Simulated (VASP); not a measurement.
# LaMg: accuracy against cost in the precision settings and PAW data sets

Aim: find what the precision settings and PAW data sets change for LaMg, and what they cost. The atoms are off their equilibrium sites, so that forces can be compared too. The series runs use PBEsol. The precision settings tried: PREC = Low; PREC = Medium; PREC = Normal; PREC = Single; PREC = Accurate; LREAL = Auto; ADDGRID = .TRUE.; LASPH = .FALSE.. The PAW data sets tried: minimal 64: La Mg; recommended 54: La Mg; materialsproject 64: La Mg_pv; semicore 64: La Mg_sv; gw 64: La_GW Mg_sv_GW; soft 64: La_s Mg. The atoms of the start are displaced at random from the sites of a Pm-3m cell.

Main program and level: VASP 6.6.1; PBEsol; plane waves and PAW (La, Mg), in the first sound run; inputs show where later runs differ.

## 1. The starting structure

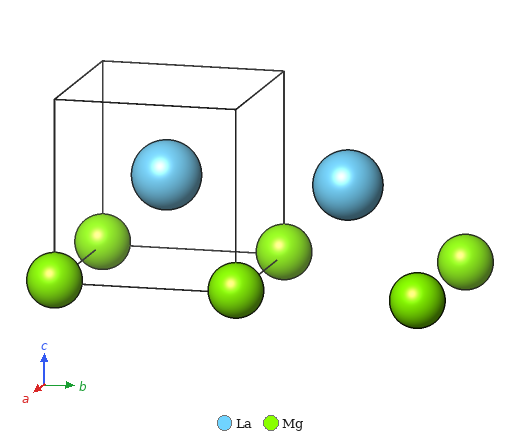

The cell as given, slightly off an axis (lanthanum blue, magnesium green). 1×2×1 cells are drawn. Some periodic images of atoms are drawn too.

As a file:

```cif
data_structure
_symmetry_space_group_name_H-M 'P1'
_symmetry_Int_Tables_number 1
_cell_length_a 3.9650
_cell_length_b 3.9650
_cell_length_c 3.9650
_cell_angle_alpha 90.000
_cell_angle_beta 90.000
_cell_angle_gamma 90.000
_cell_volume 62.33
loop_
_atom_site_label
_atom_site_type_symbol
_atom_site_symmetry_multiplicity
_atom_site_Wyckoff_symbol
_atom_site_fract_x
_atom_site_fract_y
_atom_site_fract_z
_atom_site_occupancy
La1 La 1 a 0.50984 0.48772 0.51281 1
Mg1 Mg 1 a 0.00211 0.00095 0.01479 1
```

## 2. Precision settings: PREC = Low

PREC sets the FFT grids, and LREAL, ADDGRID and LASPH trade speed for accuracy. PBEsol restores the gradient expansion of exchange and is tuned for the cells of solids.

Contents of INCAR:

```
SYSTEM = LaMg
PREC = Low
ENCUT = 400
EDIFF = 1E-06
NELM = 100
ISMEAR = -1
SIGMA = 0.05
LREAL = .FALSE.
ALGO = Normal
GGA = PS
NBANDS = 12
LASPH = .TRUE.
LORBIT = 11
LWAVE = .FALSE.
LCHARG = .FALSE.
KPAR = 2
ISIF = 2
```

Contents of POSCAR:

```
LaMg
1.0
    3.9650000000      0.0000000000      0.0000000000
    0.0000000000      3.9650000000      0.0000000000
    0.0000000000      0.0000000000      3.9650000000
La Mg
1 1
Direct
    0.5098410000      0.4877200000      0.5128110000
    0.0021140000      0.0009510000      0.0147940000
```

Contents of KPOINTS:

```
Automatic mesh
0
Gamma
5 5 5
0 0 0
```

The projector-augmented-wave data sets are La and Mg (PBE family, release 64).

On the command line:

```console
$ mpirun -np 2 vasp_std
```

Log:

```text
[banner, memory and clock lines left out]
running    2 mpi-ranks, on    1 nodes
 distrk:  each k-point on    1 cores,    2 groups
 distr:  one band on    1 cores,    1 groups

 POSCAR found type information on POSCAR LaMg
 POSCAR found :  2 types and       2 ions
|                                                                             |
|               ----> ADVICE to this user running VASP <----                  |
|                                                                             |
|     You enforced a specific xc type in the INCAR file but a different       |
|     [... a line on the potential file left out ...]
|     I HOPE YOU KNOW WHAT YOU ARE DOING!                                     |
|                                                                             |

 LDA part: xc-table for (Slater+PW92), standard interpolation
 POSCAR, INCAR and KPOINTS ok, starting setup
 FFT: planning ... GRIDC
 FFT: planning ... GRID_SOFT
 FFT: planning ... GRID
 WAVECAR not read
 entering main loop
       N       E                     dE             d eps       ncg     rms          rms(c)
DAV:   1     0.115115786494E+03    0.11512E+03   -0.41071E+03  1512   0.993E+02
DAV:   2     0.194986501859E+01   -0.11317E+03   -0.11116E+03  2088   0.199E+02
DAV:   3    -0.642591930888E+01   -0.83758E+01   -0.82256E+01  1972   0.828E+01
DAV:   4    -0.728002960192E+01   -0.85411E+00   -0.84466E+00  2908   0.188E+01
DAV:   5    -0.731764773813E+01   -0.37618E-01   -0.37586E-01  2516   0.397E+00    0.199E+00
DAV:   6    -0.727147113592E+01    0.46177E-01   -0.82980E-02  2952   0.203E+00    0.122E+00
DAV:   7    -0.725103135175E+01    0.20440E-01   -0.35135E-02  2824   0.963E-01    0.266E-01
DAV:   8    -0.724991680873E+01    0.11145E-02   -0.38014E-03  2960   0.566E-01    0.580E-02
DAV:   9    -0.724997313052E+01   -0.56322E-04   -0.19127E-04  2432   0.876E-02    0.290E-02
DAV:  10    -0.725001311584E+01   -0.39985E-04   -0.14819E-04  2660   0.796E-02    0.170E-02
DAV:  11    -0.725001398507E+01   -0.86923E-06   -0.47590E-06  2240   0.134E-02
   1 F= -.72500140E+01 E0= -.72389299E+01  d E =-.221682E-01
```

The job ended after 7 s (2 MPI ranks of Intel Xeon Platinum 8488C (Sapphire Rapids), shared host; peak memory 0.27 GiB; 12 s of CPU time).

The logs omit lines about the potential files and the build; timing stands in the text.

Parts of OUTCAR (step 2):

```text
ion  position               nearest neighbor table
   1  0.510  0.488  0.513-   2 3.38   2 3.39   2 3.42   2 3.43   2 3.44   2 3.45   2 3.48   2 3.49

  LATTYP: Found a simple cubic cell.
 ALAT       =     3.9650000000

 Subroutine GETGRP returns: Found  1 space group operations
 (whereof  1 operations were pure point group operations)

The static configuration has the point symmetry C_1 .

 Found     63 irreducible k-points:

   k-points           NKPTS =     63   k-points in BZ     NKDIM =     63   number of bands    NBANDS=     12

   dimension x,y,z NGX =    20 NGY =   20 NGZ =   20
   dimension x,y,z NGXF=    24 NGYF=   24 NGZF=   24

   ENCUT  =  400.0 eV  29.40 Ry    5.42 a.u.   6.47  6.47  6.47*2*pi/ulx,y,z

   NELECT =      13.0000    total number of electrons

 k-points in reciprocal lattice and weights: Automatic mesh
   0.00000000  0.00000000  0.00000000       0.008
   0.20000000  0.00000000  0.00000000       0.016
   0.00000000  0.20000000  0.00000000       0.016
   0.00000000  0.00000000  0.20000000       0.016
   0.40000000  0.00000000  0.00000000       0.016
   0.00000000  0.40000000  0.00000000       0.016
   0.00000000  0.00000000  0.40000000       0.016
   0.20000000  0.20000000  0.00000000       0.016
   0.00000000  0.20000000  0.20000000       0.016
[...]
-0.40000000 -0.40000000  0.40000000       0.016
   0.40000000 -0.40000000  0.40000000       0.016

 average (electrostatic) potential at core
       1 -99.0158       2 -35.6017

 E-fermi :   5.2762

 k-point     1 :       0.0000    0.0000    0.0000
  band No.  band energies     occupation
    ...
      3     -11.0064      2.00000
      4     -11.0060      2.00000
      5       0.5773      2.00000
      6       4.7796      1.99990
      7       4.7796      1.99990
      8       7.0361      0.00000
      9       7.0365      0.00000
     10       7.0373      0.00000
     11       7.1206      0.00000
     12       7.1215      0.00000

 k-point     2 :       0.2000    0.0000    0.0000
  band No.  band energies     occupation
    ...
      3     -10.9903      2.00000
      4     -10.9900      2.00000
      5       1.1007      2.00000
      6       4.9369      1.99774
      7       4.9881      1.99373
      8       6.8569      0.00000
      9       6.9855      0.00000
     10       6.9908      0.00000
     11       7.0456      0.00000
     12       7.1238      0.00000

 k-point     3 :       0.0000    0.2000    0.0000
  band No.  band energies     occupation
    ...
      3     -10.9903      2.00000
      4     -10.9901      2.00000
      5       1.1004      2.00000
      6       4.9367      1.99775
      7       4.9880      1.99374
      8       6.8572      0.00000
      9       6.9858      0.00000
     10       6.9916      0.00000
     11       7.0524      0.00000
     12       7.1234      0.00000

  Total       -0.5925347     -0.6002531     -0.5905131     -0.0115407      0.0037455     -0.0020657
  in kB      -15.2298202    -15.4282045    -15.1778597     -0.2966286      0.0962687     -0.0530943
  external PRESSURE =     -15.2786281 kB  Pullay stress =       0.0000000 kB

  energy-cutoff  :      400.00
  volume of cell :       62.33
      direct lattice vectors                 reciprocal lattice vectors
     3.965000000  0.000000000  0.000000000     0.252206810  0.000000000  0.000000000
     0.000000000  3.965000000  0.000000000     0.000000000  0.252206810  0.000000000
     0.000000000  0.000000000  3.965000000     0.000000000  0.000000000  0.252206810

 POSITION                                       TOTAL-FORCE (eV/Angst)
 -----------------------------------------------------------------------------------
      2.02152      1.93381      2.03330        -0.090567      0.154007      0.021024
      0.00838      0.00377      0.05866         0.090567     -0.154007     -0.021024
 -----------------------------------------------------------------------------------
    total drift:                               -0.000635      0.002281     -0.000606

  FREE ENERGIE OF THE ION-ELECTRON SYSTEM (eV)
  ---------------------------------------------------
  free  energy   TOTEN  =        -7.2500139851 eV

  energy  without entropy=       -7.2278457780  energy(sigma->0) =       -7.23892988

 total charge
# of ion       s       p       d       f       tot
--------------------------------------------------
    1        2.068   5.575   0.805   0.075   8.522
    2        0.238   0.121   0.009   0.000   0.369
--------------------------------------------------
tot          2.306   5.696   0.814   0.075   8.891

[... 3 further parts left out ...]
```

This run has no spin polarisation. Its electron count is odd, so without a moment it is a metal by construction. The k-mesh is coarse for a metal. The PAW data sets were made with PBE, which is usual practice but a small mismatch for other functionals.

Numbers from this step:

```
SCF cycles              : 11
electrons               : 13
bands                   : 12
irreducible k-points    : 63
symmetry operations     : 1
free energy (TOTEN)     : -7.250 eV
energy at zero smearing : -7.239 eV
Fermi energy            : 5.276 eV
pressure                : -1.528 GPa
metallic                : yes
```

The series starts at -3.6195 eV an atom and -1.53 GPa, after 11 cycles in 7 s.

## 3. Precision settings: PREC = Medium

Changes to INCAR since step 2:

```diff
@@ -1,3 +1,3 @@
 SYSTEM = LaMg
-PREC = Low
+PREC = Medium
 ENCUT = 400
```

POSCAR is that of step 2.

KPOINTS is that of step 2.

On the command line:

```console
$ mpirun -np 2 vasp_std
```

Log:

```text
[banner, memory and clock lines left out]
running    2 mpi-ranks, on    1 nodes
[...]
[... a notice as in an earlier step ...]

 LDA part: xc-table for (Slater+PW92), standard interpolation
 POSCAR, INCAR and KPOINTS ok, starting setup
[...]
entering main loop
       N       E                     dE             d eps       ncg     rms          rms(c)
DAV:   1     0.115115868261E+03    0.11512E+03   -0.41071E+03  1512   0.993E+02
DAV:   2     0.194972845334E+01   -0.11317E+03   -0.11116E+03  2088   0.199E+02
DAV:   3    -0.642611734099E+01   -0.83758E+01   -0.82257E+01  1972   0.828E+01
DAV:   4    -0.728027672340E+01   -0.85416E+00   -0.84470E+00  2908   0.188E+01
[...]
DAV:   9    -0.725019581682E+01   -0.55641E-04   -0.19056E-04  2432   0.876E-02    0.289E-02
DAV:  10    -0.725023547685E+01   -0.39660E-04   -0.14716E-04  2652   0.793E-02    0.170E-02
DAV:  11    -0.725023635755E+01   -0.88070E-06   -0.48150E-06  2256   0.135E-02
   1 F= -.72502364E+01 E0= -.72391511E+01  d E =-.221704E-01
```

Wall time 8.4 s (2 MPI ranks); peak memory 0.28 GiB; 13 s of CPU time.

From OUTCAR (step 3):

```text
  Total       -0.5904370     -0.5957122     -0.5883561     -0.0116145      0.0031670     -0.0019012
  in kB      -15.1759049    -15.3114906    -15.1224191     -0.2985260      0.0814004     -0.0488672
  external PRESSURE =     -15.2032715 kB  Pullay stress =       0.0000000 kB

 POSITION                                       TOTAL-FORCE (eV/Angst)
 -----------------------------------------------------------------------------------
      2.02152      1.93381      2.03330        -0.088787      0.152552      0.023389
      0.00838      0.00377      0.05866         0.088787     -0.152552     -0.023389
 -----------------------------------------------------------------------------------
    total drift:                                0.001394     -0.000948      0.000699

  FREE ENERGIE OF THE ION-ELECTRON SYSTEM (eV)
  ---------------------------------------------------
  free  energy   TOTEN  =        -7.2502363576 eV

  energy  without entropy=       -7.2280659200  energy(sigma->0) =       -7.23915114

[... 2 parts as in an earlier step ...]

[... 1 further part left out ...]
[key lines of the parts left out:]
E-fermi :   5.2763
```

Against the first of the series the energy moves by -0.11 meV an atom and the pressure by +0.01 GPa, after 11 cycles in 8.4 s.

## 4. Precision settings: PREC = Normal

Changes to INCAR since step 3:

```diff
@@ -1,3 +1,3 @@
 SYSTEM = LaMg
-PREC = Medium
+PREC = Normal
 ENCUT = 400
```

POSCAR is that of step 3.

KPOINTS is that of step 3.

On the command line:

```console
$ mpirun -np 2 vasp_std
```

Log:

```text
[... set-up lines as in an earlier step ...]
 entering main loop
       N       E                     dE             d eps       ncg     rms          rms(c)
DAV:   1     0.115115830672E+03    0.11512E+03   -0.41071E+03  1512   0.993E+02
DAV:   2     0.194970155070E+01   -0.11317E+03   -0.11116E+03  2088   0.199E+02
DAV:   3    -0.642607355483E+01   -0.83758E+01   -0.82256E+01  1972   0.828E+01
DAV:   4    -0.728020272767E+01   -0.85413E+00   -0.84467E+00  2908   0.188E+01
[...]
DAV:   9    -0.725010754237E+01   -0.53841E-04   -0.18667E-04  2448   0.867E-02    0.287E-02
DAV:  10    -0.725014615416E+01   -0.38612E-04   -0.14276E-04  2644   0.781E-02    0.167E-02
DAV:  11    -0.725014702305E+01   -0.86889E-06   -0.47900E-06  2264   0.134E-02
   1 F= -.72501470E+01 E0= -.72390628E+01  d E =-.221685E-01
```

Wall time 8.8 s (2 MPI ranks); peak memory 0.31 GiB; 13 s of CPU time.

Parts of OUTCAR (step 4):

```text
  Total       -0.5904664     -0.5956737     -0.5878463     -0.0117311      0.0030011     -0.0018184
  in kB      -15.1766598    -15.3105015    -15.1093154     -0.3015221      0.0771364     -0.0467388
  external PRESSURE =     -15.1988255 kB  Pullay stress =       0.0000000 kB

 POSITION                                       TOTAL-FORCE (eV/Angst)
 -----------------------------------------------------------------------------------
      2.02152      1.93381      2.03330        -0.090005      0.153020      0.023055
      0.00838      0.00377      0.05866         0.090005     -0.153020     -0.023055
 -----------------------------------------------------------------------------------
    total drift:                               -0.000915      0.000034      0.000110

  FREE ENERGIE OF THE ION-ELECTRON SYSTEM (eV)
  ---------------------------------------------------
  free  energy   TOTEN  =        -7.2501470230 eV

  energy  without entropy=       -7.2279785159  energy(sigma->0) =       -7.23906277

[... 2 parts as in an earlier step ...]

[... 1 further part left out ...]
[key lines of the parts left out:]
E-fermi :   5.2763
```

Against the first of the series the energy moves by -0.07 meV an atom and the pressure by +0.01 GPa, after 11 cycles in 8.8 s.

## 5. Precision settings: PREC = Single

Changes to INCAR since step 4:

```diff
@@ -1,3 +1,3 @@
 SYSTEM = LaMg
-PREC = Normal
+PREC = Single
 ENCUT = 400
```

POSCAR is that of step 4.

KPOINTS is that of step 4.

On the command line:

```console
$ mpirun -np 2 vasp_std
```

Log:

```text
[... set-up lines as in an earlier step ...]
 entering main loop
       N       E                     dE             d eps       ncg     rms          rms(c)
DAV:   1     0.115116120585E+03    0.11512E+03   -0.41071E+03  1512   0.993E+02
DAV:   2     0.194990649896E+01   -0.11317E+03   -0.11116E+03  2088   0.199E+02
DAV:   3    -0.642601617950E+01   -0.83759E+01   -0.82257E+01  1972   0.828E+01
DAV:   4    -0.728017697029E+01   -0.85416E+00   -0.84470E+00  2908   0.188E+01
[...]
DAV:   9    -0.725010842714E+01   -0.56461E-04   -0.19232E-04  2432   0.880E-02    0.290E-02
DAV:  10    -0.725014848392E+01   -0.40057E-04   -0.14839E-04  2652   0.795E-02    0.171E-02
DAV:  11    -0.725014939739E+01   -0.91347E-06   -0.48322E-06  2256   0.135E-02
   1 F= -.72501494E+01 E0= -.72390642E+01  d E =-.221704E-01
```

The job ended after 12 s (2 MPI ranks; peak memory 0.28 GiB; 19 s of CPU time).

From OUTCAR (step 5):

```text
  Total       -0.5915088     -0.5986040     -0.5915378     -0.0128170      0.0021300     -0.0007633
  in kB      -15.2034534    -15.3858197    -15.2041989     -0.3294334      0.0547465     -0.0196179
  external PRESSURE =     -15.2644907 kB  Pullay stress =       0.0000000 kB

 POSITION                                       TOTAL-FORCE (eV/Angst)
 -----------------------------------------------------------------------------------
      2.02152      1.93381      2.03330        -0.089158      0.152607      0.023160
      0.00838      0.00377      0.05866         0.089158     -0.152607     -0.023160
 -----------------------------------------------------------------------------------
    total drift:                                0.001259     -0.000691      0.000891

  FREE ENERGIE OF THE ION-ELECTRON SYSTEM (eV)
  ---------------------------------------------------
  free  energy   TOTEN  =        -7.2501493974 eV

  energy  without entropy=       -7.2279790462  energy(sigma->0) =       -7.23906422

[... 2 parts as in an earlier step ...]

[... 1 further part left out ...]
[key lines of the parts left out:]
E-fermi :   5.2763
```

Against the first of the series the energy moves by -0.07 meV an atom while the pressure stays within 0.01 GPa, after 11 cycles in 12 s.

## 6. Precision settings: PREC = Accurate

Changes to INCAR since step 5:

```diff
@@ -1,3 +1,3 @@
 SYSTEM = LaMg
-PREC = Single
+PREC = Accurate
 ENCUT = 400
```

POSCAR is that of step 5.

KPOINTS is that of step 5.

On the command line:

```console
$ mpirun -np 2 vasp_std
```

Log:

```text
[... set-up lines as in an earlier step ...]
 entering main loop
       N       E                     dE             d eps       ncg     rms          rms(c)
DAV:   1     0.115116243541E+03    0.11512E+03   -0.41071E+03  1512   0.993E+02
DAV:   2     0.194972266546E+01   -0.11317E+03   -0.11116E+03  2088   0.199E+02
DAV:   3    -0.642611460616E+01   -0.83758E+01   -0.82257E+01  1972   0.828E+01
DAV:   4    -0.728024037658E+01   -0.85413E+00   -0.84467E+00  2908   0.188E+01
[...]
DAV:  12    -0.725019085201E+01   -0.13321E-05   -0.12727E-06  2240   0.103E-02    0.141E-02
DAV:  13    -0.725020029403E+01   -0.94420E-05   -0.49824E-05  2176   0.523E-02    0.786E-03
DAV:  14    -0.725020060544E+01   -0.31141E-06   -0.60601E-06  2736   0.146E-02
   1 F= -.72502006E+01 E0= -.72391183E+01  d E =-.221647E-01
```

The job ended after 15 s (2 MPI ranks; peak memory 0.36 GiB).

Parts of OUTCAR (step 6):

```text
  Total       -0.5788794     -0.5852061     -0.5754273     -0.0112615      0.0028796     -0.0018351
  in kB      -14.8788415    -15.0414541    -14.7901133     -0.2894537      0.0740148     -0.0471673
  external PRESSURE =     -14.9034696 kB  Pullay stress =       0.0000000 kB

 POSITION                                       TOTAL-FORCE (eV/Angst)
 -----------------------------------------------------------------------------------
      2.02152      1.93381      2.03330        -0.089598      0.153069      0.022918
      0.00838      0.00377      0.05866         0.089598     -0.153069     -0.022918
 -----------------------------------------------------------------------------------
    total drift:                                0.000087     -0.000103     -0.000222

  FREE ENERGIE OF THE ION-ELECTRON SYSTEM (eV)
  ---------------------------------------------------
  free  energy   TOTEN  =        -7.2502006054 eV

  energy  without entropy=       -7.2280359216  energy(sigma->0) =       -7.23911826

[... 2 parts as in an earlier step ...]

[... 1 further part left out ...]
[key lines of the parts left out:]
E-fermi :   5.2766
```

Against the first of the series the energy moves by -0.09 meV an atom and the pressure by +0.04 GPa, after 14 cycles in 15 s.

[end of part 1 of 3]

[Lines on the potential files, build, host, timing and source positions are cut from VASP's logs without a mark.]

[Logs are printed without paths, hosts, clocks, repeated set-up lines and the standing remarks that a program may print on its own settings, such as how far it seeks lower states.]

[Hosts, paths, dates, database ids (printed as entryN), source tags and the programs' standing remarks are cut or masked in the printed files.]

[A measured line is paired with the nearest computed mode of its activity, which favours agreement.]

[In band tables of VASP the shares of atoms and orbitals are scaled to a sum of 1 inside the atoms' spheres.]
